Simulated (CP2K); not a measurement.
**AlNH3O (SMILES [NH2][Al][OH]): UPBE0/TZV2P-MOLOPT-PBE0-GTH (core potential)**

What is the vertical ionisation energy of AlNH3O at UPBE0/TZV2P-MOLOPT-PBE0-GTH (core potential)? 

Program for the calculation: CP2K 2026.2.

### Step 1. Starting point

AlNH3O has 6 atoms, charge 0, and is taken as a doublet. SMILES: `[NH2][Al][OH]`. The coordinates come from a PBE0-D4/def2-TZVP relaxation. This is one conformer, not always the lowest.

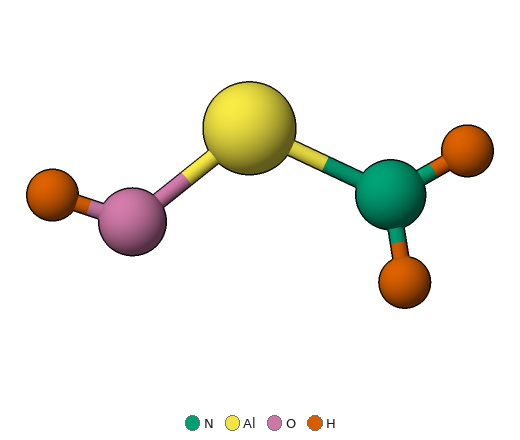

Viewed from a chosen angle; nitrogen teal, aluminium yellow, oxygen pink, hydrogen orange.

### Step 2. A single-point energy at UPBE0/TZV2P-MOLOPT-PBE0-GTH (core potential)

File molecule.xyz:

```xyz
6

N     -0.923900     0.240200    -0.760800
Al     0.595200     0.601300     0.070700
O      1.194100    -0.618500     1.101200
H     -1.434300    -0.623600    -0.657200
H     -1.394700     0.861600    -1.396800
H      2.005700    -0.525100     1.596800
```

File mol.inp:

```
&GLOBAL
  PROJECT_NAME mol
  RUN_TYPE ENERGY
  PRINT_LEVEL MEDIUM
&END GLOBAL

&FORCE_EVAL
  METHOD QS
  &DFT
    BASIS_SET_FILE_NAME BASIS_MOLOPT_UZH
    BASIS_SET_FILE_NAME BASIS_ADMM_UZH
    POTENTIAL_FILE_NAME POTENTIAL_UZH
    MULTIPLICITY 2
    UKS T
    &QS
      METHOD GPW
      EPS_DEFAULT 1.0E-10
    &END QS
    # plane-wave cutoff in Ry
    &MGRID
      CUTOFF 400
      REL_CUTOFF 50
      NGRIDS 4
    &END MGRID
    &POISSON
      PERIODIC NONE
      POISSON_SOLVER MULTIPOLE
    &END POISSON
    # self-consistent field
    &SCF
      SCF_GUESS ATOMIC
      EPS_SCF 1.0E-06
      MAX_SCF 50
      &OT
        MINIMIZER DIIS
        PRECONDITIONER FULL_ALL
      &END OT
      &OUTER_SCF
        EPS_SCF 1.0E-06
        MAX_SCF 10
      &END OUTER_SCF
    &END SCF
    &XC
      &XC_FUNCTIONAL
        &PBE
          SCALE_X 0.75
          SCALE_C 1.0
        &END PBE
      &END XC_FUNCTIONAL
      &HF
        FRACTION 0.25
        &SCREENING
          EPS_SCHWARZ 1.0E-09
        &END SCREENING
        &MEMORY
          MAX_MEMORY 1050
        &END MEMORY
      &END HF
    &END XC
    &AUXILIARY_DENSITY_MATRIX_METHOD
      ADMM_TYPE ADMMS
      EXCH_CORRECTION_FUNC PBEX
    &END AUXILIARY_DENSITY_MATRIX_METHOD
    &PRINT
      &MOMENTS
        PERIODIC F
        REFERENCE COM
        MAX_MOMENT 1
      &END MOMENTS
      &MO_CUBES
        NLUMO 3
        NHOMO -1
        WRITE_CUBE F
      &END MO_CUBES
      &HIRSHFELD OFF
      &END HIRSHFELD
    &END PRINT
  &END DFT
  &SUBSYS
    &CELL
      ABC 10.4 8.5 10
      PERIODIC NONE
    &END CELL
    &TOPOLOGY
      COORD_FILE_NAME molecule.xyz
      COORD_FILE_FORMAT XYZ
      &CENTER_COORDINATES
      &END CENTER_COORDINATES
    &END TOPOLOGY
    &KIND N
      BASIS_SET ORB TZV2P-MOLOPT-PBE0-GTH-q5
      BASIS_SET AUX_FIT admm-tzp-q5
      POTENTIAL GTH-PBE0-q5
    &END KIND
    &KIND Al
      BASIS_SET ORB TZV2P-MOLOPT-PBE0-GTH-q3
      BASIS_SET AUX_FIT admm-tzp-q3
      POTENTIAL GTH-PBE0-q3
    &END KIND
    &KIND O
      BASIS_SET ORB TZV2P-MOLOPT-PBE0-GTH-q6
      BASIS_SET AUX_FIT admm-tzp-q6
      POTENTIAL GTH-PBE0-q6
    &END KIND
    &KIND H
      BASIS_SET ORB TZV2P-MOLOPT-PBE0-GTH-q1
      BASIS_SET AUX_FIT admm-tzp-q1
      POTENTIAL GTH-PBE0-q1
    &END KIND
  &END SUBSYS
&END FORCE_EVAL
```

Started as:

```console
OMP_NUM_THREADS=1 cp2k.psmp mol.inp > mol.out
```

The log of the run:

```text
CP2K| version string:                                       CP2K version 2026.2
 CP2K| Input file name                                                   mol.inp

 GLOBAL| Basis set file name                                    BASIS_MOLOPT_UZH
 GLOBAL| Potential file name                                       POTENTIAL_UZH
 GLOBAL| Coordinate file name                                       molecule.xyz
 GLOBAL| Method name                                                        CP2K
 GLOBAL| Project name                                                        mol
 GLOBAL| Run type                                                         ENERGY
 GLOBAL| FFT library                                                       FFTW3
 GLOBAL| Diagonalization library                                       ScaLAPACK
 GLOBAL| Global print level                                               MEDIUM
 GLOBAL| Total number of message passing processes                             1
 GLOBAL| Number of threads for this process                                    1
 GLOBAL| CPU model name                                 Intel(R) Xeon(R) 6975P-C

 CELL| Volume [angstrom^3]:                                           884.000000
 CELL| Vector a [angstrom]:      10.400     0.000     0.000   |a| =    10.400000
 CELL| Vector b [angstrom]:       0.000     8.500     0.000   |b| =     8.500000
 CELL| Vector c [angstrom]:       0.000     0.000    10.000   |c| =    10.000000
 CELL| Angle (b,c), alpha [degree]:                                    90.000000
 CELL| Angle (a,c), beta  [degree]:                                    90.000000
 CELL| Angle (a,b), gamma [degree]:                                    90.000000
 CELL| Numerically orthorhombic:                                             YES
 CELL| Periodicity                                                          NONE

 GENERATE|  Preliminary Number of Bonds generated:                             0
 GENERATE|  Achieved consistency in connectivity generation.

 PW_GRID| Information for grid number                                          1
 PW_GRID| Cutoff [a.u.]                                                     29.4
 PW_GRID| spherical cutoff:                                                   NO
 PW_GRID|   Bounds   1              0      49                Points:          50
 PW_GRID|   Bounds   2              0      49                Points:          50
 PW_GRID|   Bounds   3              0      49                Points:          50
 PW_GRID| Volume element (a.u.^3)  0.4772E-01     Volume (a.u.^3)      5965.5278
 PW_GRID| Grid span                                                    HALFSPACE

 DFT| Spin unrestricted (spin-polarized) Kohn-Sham calculation               UKS
 DFT| Multiplicity                                                             2
 DFT| Number of spin states                                                    2
 DFT| Charge                                                                   0
 DFT| Self-interaction correction (SIC)                                       NO
 DFT| Cutoffs: density                                              1.000000E-10
 DFT|          gradient                                             1.000000E-10
 DFT|          tau                                                  1.000000E-10
 DFT|          cutoff_smoothing_range                               0.000000E+00
 DFT| XC density smoothing                                                  NONE
 DFT| XC derivatives                                                          PW

 FUNCTIONAL| PBE:

 QS| Method:                                                                 GPW
 QS| Density plane wave grid type                        NON-SPHERICAL FULLSPACE
 QS| Number of grid levels:                                                    4
 QS| Density cutoff [a.u.]:                                                200.0
 QS| Multi grid cutoff [a.u.]: 1) grid level                               200.0
 QS|                           2) grid level                                66.7
 QS|                           3) grid level                                22.2
 QS|                           4) grid level                                 7.4
 QS| Grid level progression factor:                                          3.0
 QS| Relative density cutoff [a.u.]:                                        25.0
 QS| Interaction thresholds: eps_pgf_orb:                                1.0E-05
 QS|                         eps_filter_matrix:                          0.0E+00
 QS|                         eps_core_charge:                            1.0E-12
 QS|                         eps_rho_gspace:                             1.0E-10
 QS|                         eps_rho_rspace:                             1.0E-10
 QS|                         eps_gvg_rspace:                             1.0E-05
 QS|                         eps_ppl:                                    1.0E-02
 QS|                         eps_ppnl:                                   1.0E-07

 ADMM| Specific ADMM type specified                                        ADMMS
 ADMM| Density matrix purification method                                   NONE
 ADMM| Orbital projection with charge constrain
 ADMM| Use Merlot (2014) scaling model
 ADMM| eps_filter                                                0.000000000
 ADMM| Exchange functional in correction term                               PBEX

 ATOMIC KIND INFORMATION

  1. Atomic kind: N                                     Number of atoms:       1

     Orbital Basis Set                                  TZV2P-MOLOPT-PBE0-GTH-q5

[... 233 lines left out ...]
  Step     Update method      Time    Convergence         Total energy    Change
[... 1 line left out ...]
  Decoupling Energy:                                               0.0096428159
[... 2 lines left out ...]
  Decoupling Energy:                                               0.0004986786
[... 1 line left out ...]
  Decoupling Energy:                                               0.0032510541
[... 1 line left out ...]
  Decoupling Energy:                                               0.0006667855
[... 1 line left out ...]
  Decoupling Energy:                                               0.0009286143
[... 1 line left out ...]
  Decoupling Energy:                                               0.0006936528
[... 1 line left out ...]
  Decoupling Energy:                                               0.0007370556
[... 1 line left out ...]
  Decoupling Energy:                                               0.0006978784
[... 1 line left out ...]
  Decoupling Energy:                                               0.0006252263
[... 1 line left out ...]
  Decoupling Energy:                                               0.0006133970
[... 1 line left out ...]
  Decoupling Energy:                                               0.0005903651
[... 1 line left out ...]
  Decoupling Energy:                                               0.0005782478
[... 1 line left out ...]
  Decoupling Energy:                                               0.0005670301
[... 1 line left out ...]
  Decoupling Energy:                                               0.0005616581
[... 1 line left out ...]
  Decoupling Energy:                                               0.0005583551
[... 1 line left out ...]
  Decoupling Energy:                                               0.0005574159
[... 1 line left out ...]
  Decoupling Energy:                                               0.0005559753
[... 1 line left out ...]
  Decoupling Energy:                                               0.0005561001
[... 1 line left out ...]
  Decoupling Energy:                                               0.0005555445
[... 1 line left out ...]
  Decoupling Energy:                                               0.0005554512
[... 1 line left out ...]
  Decoupling Energy:                                               0.0005553365
[... 1 line left out ...]
  Decoupling Energy:                                               0.0005553269
[... 1 line left out ...]
  Decoupling Energy:                                               0.0005552949
[... 1 line left out ...]
  Decoupling Energy:                                               0.0005553784
[... 1 line left out ...]
  Decoupling Energy:                                               0.0005553335
[... 1 line left out ...]
  Decoupling Energy:                                               0.0005554080
[... 1 line left out ...]
  Decoupling Energy:                                               0.0005553563
[... 1 line left out ...]
  Decoupling Energy:                                               0.0005553296
[... 1 line left out ...]
  Decoupling Energy:                                               0.0005552838
[... 1 line left out ...]
  Decoupling Energy:                                               0.0005552501
[... 1 line left out ...]
  Decoupling Energy:                                               0.0005552095
[... 1 line left out ...]
  Decoupling Energy:                                               0.0005552018
[... 1 line left out ...]
  Decoupling Energy:                                               0.0005551781
[... 1 line left out ...]
  Decoupling Energy:                                               0.0005551809
[... 1 line left out ...]
  Decoupling Energy:                                               0.0005551696
[... 1 line left out ...]
  Decoupling Energy:                                               0.0005551661
[... 1 line left out ...]
  Decoupling Energy:                                               0.0005551625
    37 OT DIIS     0.15E+00    4.7     0.00000112       -29.8213752012 -8.10E-10
  Decoupling Energy:                                               0.0005551616
    38 OT DIIS     0.15E+00    4.7     0.00000099       -29.8213752020 -8.42E-10

  *** SCF run converged in    38 steps ***

  Electronic density on regular grids:        -17.0000000008       -0.0000000008
  Core density on regular grids:               16.9999999986       -0.0000000014
  Total charge density on r-space grids:       -0.0000000022
  Total charge density g-space grids:          -0.0000000022

  Overlap energy of the core charge distribution:               0.00000028147796
  Self energy of the core charge distribution:                -75.71345016855061
  Core Hamiltonian energy:                                     21.88658323750387
  Hartree energy:                                              31.91540766598527
  Exchange-correlation energy:                                 -6.08100007377729
  Hartree-Fock Exchange energy:                                -1.82891614467478

  Total energy:                                               -29.82137520203557

  outer SCF iter =    1 RMS gradient =   0.99E-06 energy =        -29.8213752020
  outer SCF loop converged in   1 iterations or   38 steps

  Integrated spin density:                                          1.0000000000
  Integrated absolute spin density:                                 1.0425874149
  Ideal and single determinant S**2 :                    0.750000       0.752560

 !-----------------------------------------------------------------------------!
                     Mulliken Population Analysis

 #  Atom  Element  Kind  Atomic population (alpha,beta) Net charge  Spin moment
       1     N        1         2.728415     2.729173    -0.457588    -0.000758
       2     Al       2         1.664735     0.705661     0.629605     0.959074
       3     O        3         3.256948     3.226046    -0.482994     0.030902
       4     H        4         0.458426     0.443215     0.098358     0.015211
       5     H        4         0.453610     0.455078     0.091311    -0.001468
       6     H        4         0.437865     0.440827     0.121308    -0.002962
 # Total charge and spin        9.000000     8.000000    -0.000000     1.000000

 !-----------------------------------------------------------------------------!

 ELECTRIC/MAGNETIC MOMENTS
  Reference Point [Bohr]              9.96035538      8.10256628      9.52445280
  Charges
    Electronic=    -17.00000000    Core=    17.00000000    Total=    -0.00000000
  Dipoles are based on the traditional operator.
  Dipole moment [Debye]
    X=  0.1947456E+00 Y=  0.8359536E+00 Z= -0.2749998E+00  Total=      0.9013152

  Eigenvalues of the occupied subspace spin            1
 ---------------------------------------------
      -1.00591372     -0.85226818     -0.51387498     -0.48564984
      -0.42449838     -0.36353398     -0.33237312     -0.26819381
      -0.21230868
 Fermi Energy [eV] :   -5.777213

  Eigenvalues of the occupied subspace spin            2
 ---------------------------------------------
      -1.00011208     -0.84938309     -0.51061791     -0.48266147
      -0.41332474     -0.34859290     -0.33070305     -0.26772988
 Fermi Energy [eV] :   -7.285301

  Using OT eigensolver for additional unoccupied orbitals spin            1
  Lowest Eigenvalues of the unoccupied subspace spin            1
 -----------------------------------------------------
 WARNING : did not converge in ot_eigensolver
 number of iterations          299  exceeded maximum
 current gradient / target gradient   5.4600014441478985E-004  /    1.0000000000000001E-005
      -0.01390929      0.02865527      0.04555892

  Using OT eigensolver for additional unoccupied orbitals spin            2
  Lowest Eigenvalues of the unoccupied subspace spin            2
 -----------------------------------------------------
 WARNING : did not converge in ot_eigensolver
 number of iterations          299  exceeded maximum
 current gradient / target gradient   9.1152477427314596E-004  /    1.0000000000000001E-005
      -0.06874670      0.02890114      0.05053975

 HOMO - LUMO gap [eV] :    5.398722
 HOMO - LUMO gap [eV] :    5.414608

 ENERGY| Total FORCE_EVAL ( QS ) energy [hartree]            -29.821375202035572

 MEMORY| Estimated peak process memory [MiB]                                1192

 -------------------------------------------------------------------------------
 ----                             MULTIGRID INFO                            ----
 -------------------------------------------------------------------------------
 count for grid        1:          49353          cutoff [a.u.]          200.00
 count for grid        2:          27617          cutoff [a.u.]           66.67
 count for grid        3:          19300          cutoff [a.u.]           22.22
 count for grid        4:           6854          cutoff [a.u.]            7.41
 total gridlevel count  :         103124

 -------------------------------------------------------------------------------
 -                                                                             -
 -                                T I M I N G                                  -
 -                                                                             -
 -------------------------------------------------------------------------------
 SUBROUTINE                       CALLS  ASD         SELF TIME        TOTAL TIME
                                MAXIMUM       AVERAGE  MAXIMUM  AVERAGE  MAXIMUM
 CP2K                                 1  1.0    0.065    0.065  180.594  180.594
 qs_energies                          1  2.0    0.000    0.000  180.006  180.006
 scf_env_do_scf                       1  3.0    0.000    0.000  177.879  177.879
 scf_env_do_scf_inner_loop           38  4.0    0.003    0.003  172.663  172.663
 qs_ks_update_qs_env                 39  5.0    0.000    0.000  168.020  168.020
 rebuild_ks_matrix                   38  6.0    0.000    0.000  168.015  168.015
 qs_ks_build_kohn_sham_matrix        38  7.0    0.008    0.008  168.015  168.015
 qs_vxc_create                      152  9.5    0.006    0.006  123.083  123.083
 xc_rho_set_and_dset_create         152 11.5    3.124    3.124   89.260   89.260
 fft_wrap_pw1pw2                   3697 11.8    0.070    0.070   88.582   88.582
 fft_wrap_pw1pw2_200               2323 13.2    1.846    1.846   84.979   84.979
 xc_vxc_pw_create                    76  9.0    2.125    2.125   80.106   80.106
 xc_pw_derive                      1368 12.0    0.019    0.019   62.238   62.238
 admm_mo_merge_ks_matrix             38  8.0    0.000    0.000   60.232   60.232
 merge_ks_matrix_none                38  9.0    0.004    0.004   60.231   60.231
 -------------------------------------------------------------------------------

 -------------------------------------------------------------------------------
```

Wall time 3 min (1 thread of Intel Xeon 6975P-C (Granite Rapids), shared host); peak memory 1.2 GiB.

(Continued in part 2 of 2.)
